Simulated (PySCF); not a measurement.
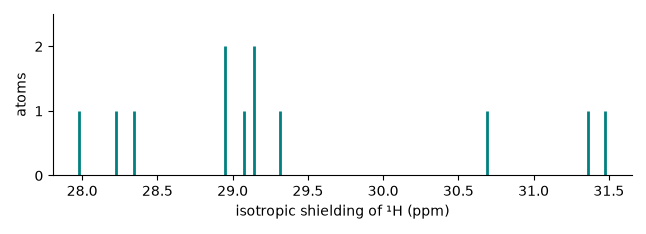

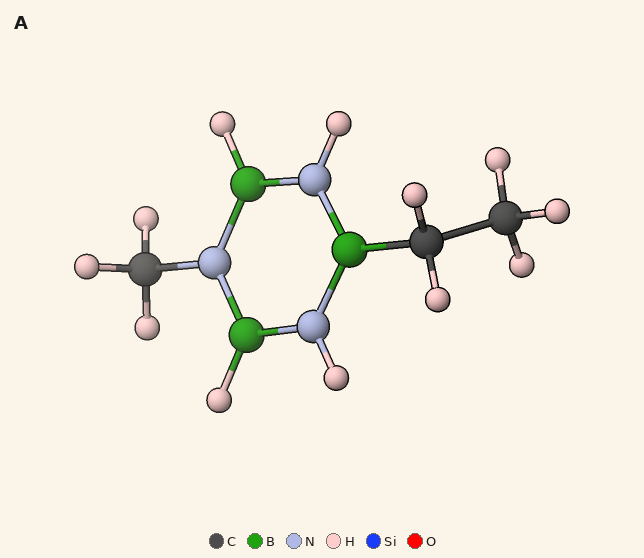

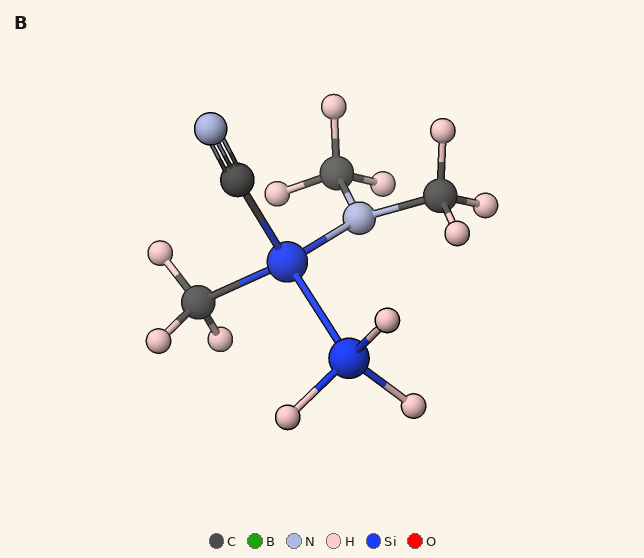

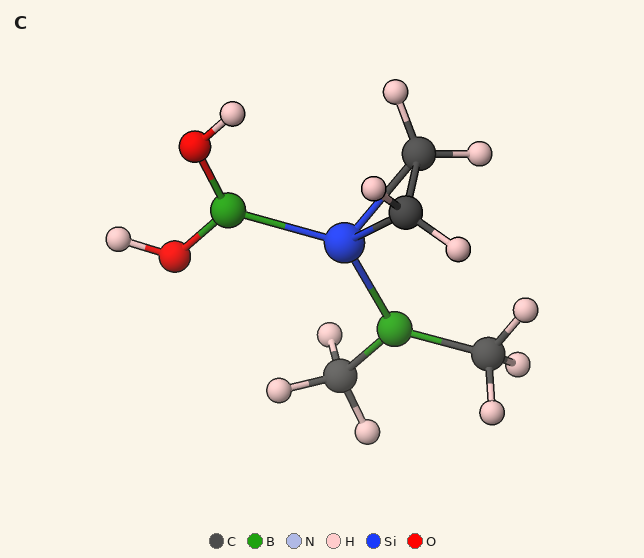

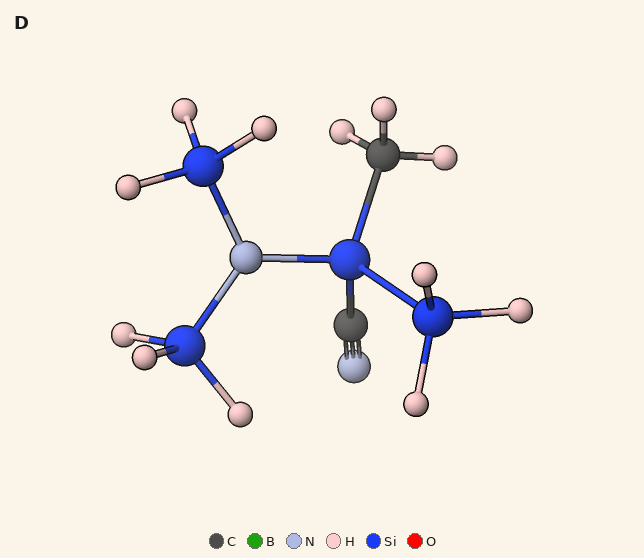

The sticks are computed shieldings of one of the molecules, for one fixed geometry (GFN2-xTB) with near-equal lines merged to their mean. Low shielding means a high chemical shift. Method: GIAO PBE0/pcSseg-1 NMR shielding, non-relativistic, gas phase (PySCF 2.14.0).

Question: Which molecule gives this pattern?

Answer: B, `CN(C)[Si@@](C)([SiH3])C#N`. Its 12 H atoms give lines at 27.98, 28.23, 28.34, 28.95 (2 atoms), 29.07, 29.14 (2 atoms), 29.31, 30.69, 31.36, 31.48 ppm.

The geometry is semi-empirical. Around B, Si such bond lengths and angles can be off by a tenth of an ångström or more and by several degrees, and values that hang on the shape move with them.

Cost: 4 timed runs behind this (PBE0/pcSseg-1 NMR shielding; inputs of 20 to 21 atoms) took 76 s to 1.7 min of wall time each, on one thread of Arm Neoverse N1. The hosts were shared with other jobs.
